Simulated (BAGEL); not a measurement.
# C3OS (SMILES O=C=C=C=S) at HF/3-21G (density fitting with qzvpp-jkfit)

Aim: the vertical singlet–triplet gap of C3OS at HF/3-21G (density fitting with qzvpp-jkfit), from 2 runs. 

The calculation is run with BAGEL 1.2.2.

6 further runs of the same task are left out: 6 that didn't finish.

### Step 1. The system as given

The species is C3OS (5 atoms), meant as a singlet with charge 0. SMILES: `O=C=C=C=S`. The coordinates come from a GFN2-xTB relaxation.

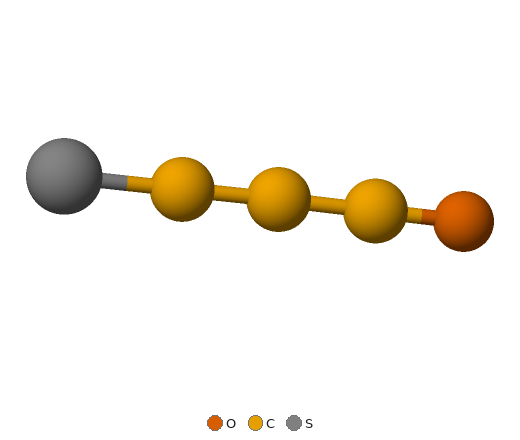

The structure, seen from a chosen angle (oxygen orange, carbon amber, sulfur grey).

### Step 2. A single-point energy at HF/3-21G (density fitting with qzvpp-jkfit)

Contents of job.json:

```json
{ "bagel" : [

{
  "title" : "molecule",
  "basis" : "3-21g",
  "df_basis" : "qzvpp-jkfit",
  "angstrom" : true,
  "geometry" : [
    { "atom" : "O", "xyz" : [    0.425300,   -2.080650,    1.335200 ] },
    { "atom" : "C", "xyz" : [    0.233530,   -1.117050,    0.719980 ] },
    { "atom" : "C", "xyz" : [    0.022670,   -0.059080,    0.044180 ] },
    { "atom" : "C", "xyz" : [   -0.205100,    0.986300,   -0.635730 ] },
    { "atom" : "S", "xyz" : [   -0.476390,    2.270490,   -1.463630 ] }
  ]
},
{ "title" : "hf", "charge" : 0 },
{ "title" : "print", "file" : "orbitals.molden", "orbitals" : true }

]}
```

Started as:

```sh
BAGEL_NUM_THREADS=1 BAGEL job.json > job.out
```

The program printed:

```text
* using 1 threads per process

  ===============================================================
  ===============================================================

  *** Geometry ***

  { "atom" : "O", "xyz" : [      0.803701,     -3.931859,      2.523162 ] },
  { "atom" : "C", "xyz" : [      0.441308,     -2.110919,      1.360565 ] },
  { "atom" : "C", "xyz" : [      0.042840,     -0.111645,      0.083488 ] },
  { "atom" : "C", "xyz" : [     -0.387583,      1.863837,     -1.201356 ] },
  { "atom" : "S", "xyz" : [     -0.900247,      4.290604,     -2.765860 ] },

  Number of auxiliary basis functions:      430

  Since a DF basis is specified, we compute 2- and 3-index integrals:
    o Being stored without compression. Storage requirement is 0.008 GB

  Number of basis functions:       49
  Number of electrons      :       42

    * METHOD: MOLECULE                             0.10

  *** RHF ***

  === Nuclear Repulsion ===
   152.7779973117

      * DIIS with orbital gradients will be used.

  === RHF iteration (3-21g) ===
      0       -582.79709286          0.02249210           0.02
      1       -582.84223743          0.02000973           0.02
      2       -582.90151304          0.00255544           0.02
      3       -582.90313537          0.00108770           0.02
      4       -582.90339920          0.00015321           0.02
      5       -582.90340633          0.00007875           0.02
      6       -582.90340831          0.00003118           0.02
      7       -582.90340875          0.00000367           0.02
      8       -582.90340875          0.00000149           0.02
      9       -582.90340876          0.00000076           0.02
     10       -582.90340876          0.00000013           0.02
     11       -582.90340876          0.00000006           0.02
     12       -582.90340876          0.00000002           0.02
     13       -582.90340876          0.00000001           0.02
    * SCF iteration converged.

    * Permanent dipole moment:
           (   -0.009127,     0.062670,    -0.037515) a.u.

    * METHOD: HF                                   0.35

    * METHOD: PRINT                                0.00

  ===============================================================
```

Wall time 0.58 s (1 thread of Arm Neoverse V2, shared host).

### Step 3. The triplet at the same level

Contents of input.json:

```json
{ "bagel" : [

{
  "title" : "molecule",
  "basis" : "3-21g",
  "df_basis" : "qzvpp-jkfit",
  "angstrom" : true,
  "geometry" : [
    { "atom" : "O", "xyz" : [    0.425300,   -2.080650,    1.335200 ] },
    { "atom" : "C", "xyz" : [    0.233530,   -1.117050,    0.719980 ] },
    { "atom" : "C", "xyz" : [    0.022670,   -0.059080,    0.044180 ] },
    { "atom" : "C", "xyz" : [   -0.205100,    0.986300,   -0.635730 ] },
    { "atom" : "S", "xyz" : [   -0.476390,    2.270490,   -1.463630 ] }
  ]
},
{
  "title" : "uhf",
  "nopen" : 2
},
{
  "title" : "print",
  "file" : "orbitals.molden",
  "orbitals" : true
}

]}
```

Started as:

```sh
BAGEL_NUM_THREADS=1 BAGEL input.json > input.out
```

The program printed:

```text
* using 1 threads per process

  ===============================================================
  ===============================================================

  *** Geometry ***

  { "atom" : "O", "xyz" : [      0.803701,     -3.931859,      2.523162 ] },
  { "atom" : "C", "xyz" : [      0.441308,     -2.110919,      1.360565 ] },
  { "atom" : "C", "xyz" : [      0.042840,     -0.111645,      0.083488 ] },
  { "atom" : "C", "xyz" : [     -0.387583,      1.863837,     -1.201356 ] },
  { "atom" : "S", "xyz" : [     -0.900247,      4.290604,     -2.765860 ] },

  Number of auxiliary basis functions:      430

  Since a DF basis is specified, we compute 2- and 3-index integrals:
    o Being stored without compression. Storage requirement is 0.008 GB

  Number of basis functions:       49
  Number of electrons      :       42

    * METHOD: MOLECULE                             0.11

  *** Open-shell HF ***

  === Nuclear Repulsion ===
   152.7779973117

      * DIIS with orbital gradients will be used.

  === UHF iteration (3-21g) ===
      0       -582.68512867          0.04164099           0.04
      1       -582.74775565          0.03626529           0.04
      2       -582.77002572          0.03097015           0.04
      3       -582.81069824          0.00170143           0.04
      4       -582.81348814          0.00108634           0.04
      5       -582.81479513          0.00069780           0.05
      6       -582.81602240          0.00043800           0.05
      7       -582.81649452          0.00028390           0.04
      8       -582.81665037          0.00020938           0.04
      9       -582.81675804          0.00014581           0.04
     10       -582.81680577          0.00011393           0.04
     11       -582.81682548          0.00007870           0.04
     12       -582.81683756          0.00004729           0.04
     13       -582.81684242          0.00003194           0.04
     14       -582.81684402          0.00002553           0.04
     15       -582.81684531          0.00002277           0.04
[... 42 lines of this table left out ...]
     58       -582.81688398          0.00000007           0.04
     59       -582.81688398          0.00000006           0.04
     60       -582.81688398          0.00000005           0.04
     61       -582.81688398          0.00000003           0.04
     62       -582.81688398          0.00000002           0.04
     63       -582.81688398          0.00000002           0.04
     64       -582.81688398          0.00000001           0.04
     65       -582.81688398          0.00000001           0.04
    * SCF iteration converged.

    * S^2 (UHF) is 2.2667

    * Permanent dipole moment:
           (    0.063040,    -0.319532,     0.203661) a.u.

    * METHOD: UHF                                  2.75

    * METHOD: PRINT                                0.00

  ===============================================================
```

It took 3 s on 1 thread of Arm Neoverse V2, shared host.

### Step 4. Summary of results

Level: HF/3-21G (density fitting with qzvpp-jkfit).

| quantity | value |
| --- | --- |
| singlet: total energy | -582.90341 Eh |
| singlet: dipole moment | 0.19 D |
| singlet: HOMO energy | -9.86 eV |
| singlet: LUMO energy | 0.85 eV |
| singlet: HOMO–LUMO gap | 10.71 eV |
| triplet: total energy | -582.81688 Eh |
| triplet: dipole moment | 0.98 D |
| triplet: ⟨S²⟩ | 2.267 |
| vertical energy of the triplet above the singlet | 2.354 eV |

At this shape the triplet lies 2.35 eV (227 kJ/mol) above the singlet. ⟨S²⟩ (triplet) is 2.27 where a pure triplet has 2.00: the reference is spin-contaminated.
